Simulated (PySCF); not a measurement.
C4H9FO2Si

```yaml
atoms:
  - { symbol: C, position_ang: [-2.0574, 0.9472, 0.5841] }
  - { symbol: C, position_ang: [-1.7351, -0.1324, -0.4415] }
  - { symbol: C, position_ang: [-0.7223, -1.1412, 0.0943] }
  - { symbol: O, position_ang: [0.5321, -0.5177, 0.3883] }
  - { symbol: C, position_ang: [1.4016, -0.3548, -0.6091] }
  - { symbol: O, position_ang: [1.1984, -0.7015, -1.7467] }
  - { symbol: Si, position_ang: [3.0008, 0.4753, 0.0540] }
  - { symbol: F, position_ang: [3.9132, -0.7140, 0.6402] }
  - { symbol: H, position_ang: [-1.1512, 1.4704, 0.8810] }
  - { symbol: H, position_ang: [-2.7542, 1.6698, 0.1667] }
  - { symbol: H, position_ang: [-2.5060, 0.5065, 1.4718] }
  - { symbol: H, position_ang: [-2.6417, -0.6753, -0.7133] }
  - { symbol: H, position_ang: [-1.3287, 0.3211, -1.3475] }
  - { symbol: H, position_ang: [-0.5542, -1.9339, -0.6417] }
  - { symbol: H, position_ang: [-1.0582, -1.5721, 1.0395] }
  - { symbol: H, position_ang: [3.7701, 1.0556, -1.0307] }
  - { symbol: H, position_ang: [2.6858, 1.3091, 1.2007] }
```

Geometry: GFN2-xTB.

Computed with CAM-B3LYP/def2-SVPD, SCF density, gas phase (PySCF).

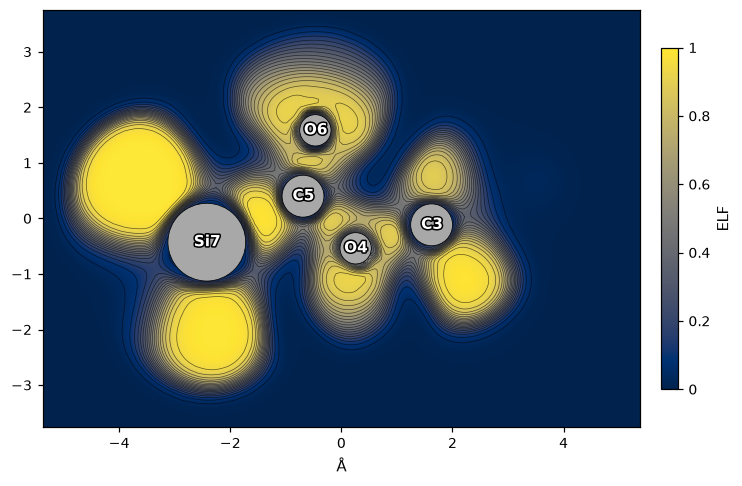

Figure 1. ELF on the plane of atoms O4, C5 and O6. Grey discs cover the atomic cores.

> What do the fields say about this system?

The section cuts through C, O and Si sites. C–O (1.21 Å): the ELF peaks at about 0.90 between the atoms (a short, multiple covalent bond). C–Si (1.92 Å): the ELF peaks at about 1 between the atoms; localised, covalent bonding. C–O (1.33 Å): the ELF peaks at about 0.90 between the atoms (a polar covalent bond). The ELF also peaks beside O4 and O6, away from the bonds: lone-pair regions.

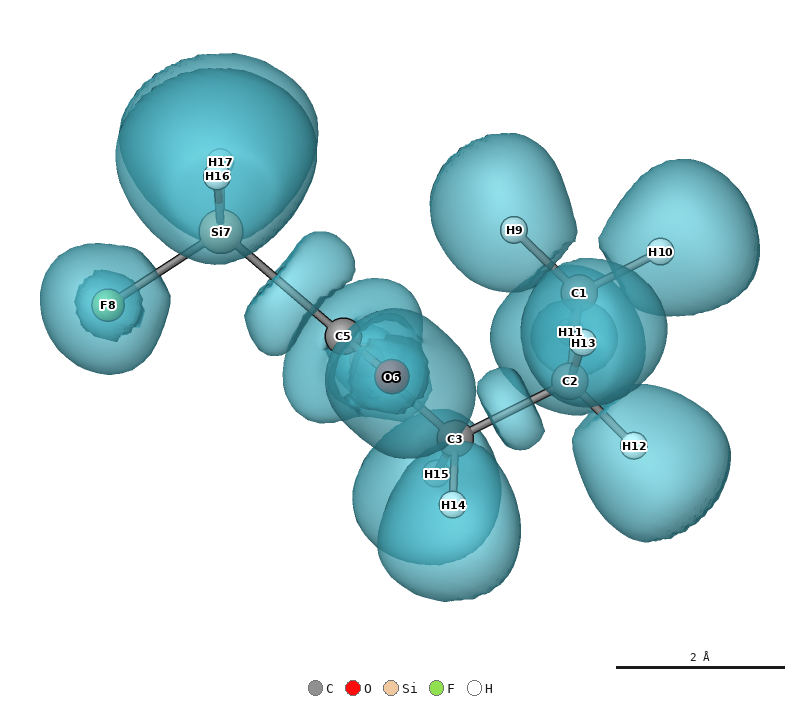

Figure 2. Isosurface of the electron localisation function at 0.75 (cyan), seen at a tilt. Core shells and regions of very low density are left out.

> Identify the bonds, lone pairs and shells in this picture.

The ELF exceeds this value in two regions between bonded C–C atoms (shared pairs), one region between bonded C–Si atoms (shared pairs), nine regions around hydrogen nuclei, two regions on O in which the atom's valence shell and bonds are merged and one region wrapped around F (its lone pairs, merged into a ring or cap). Along the contacts the grid gives the following. C–C (1.52 Å): the ELF peaks at about 0.95 between the atoms; a covalent bond.

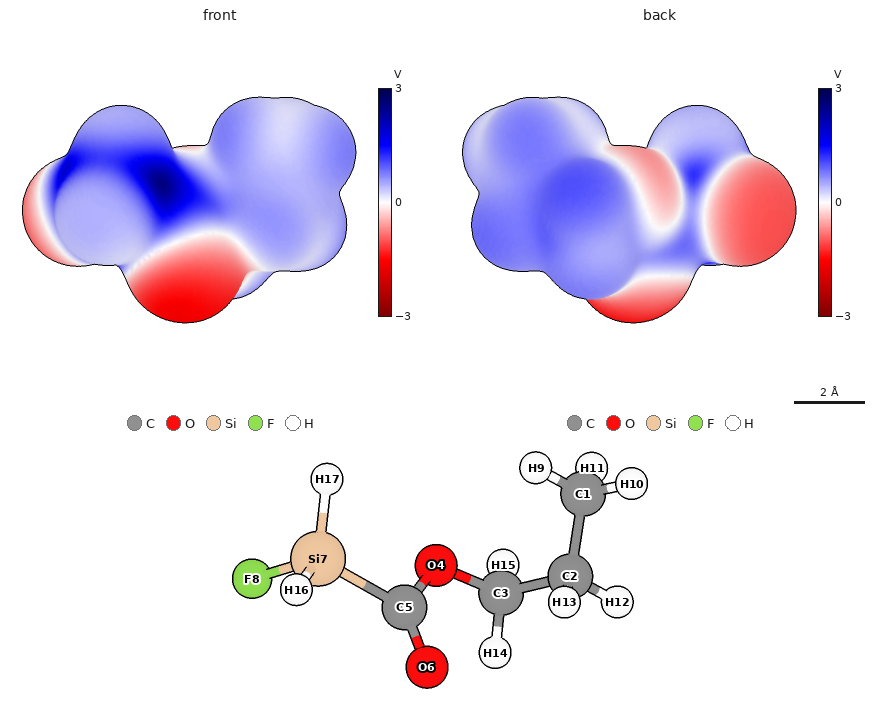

Figure 3. The molecular electrostatic potential painted on the density surface at 0.002 e/bohr³, seen from the front and from behind; red is negative and blue positive. The bare structure is drawn below in the same view.

> Describe the electrostatic potential map.

The most negative region (about −1.5 V) lies over O6, the most positive (about +2.2 V) over Si7. O6 is a likely acceptor of a hydrogen bond.

The TDDFT CAM-B3LYP/def2-SVPD run behind this (17 atoms in its input) took 3.7 min (wall time) on one thread of Intel Xeon at 2.5 GHz, with a peak memory of 1.1 GiB. The host was shared with other jobs.
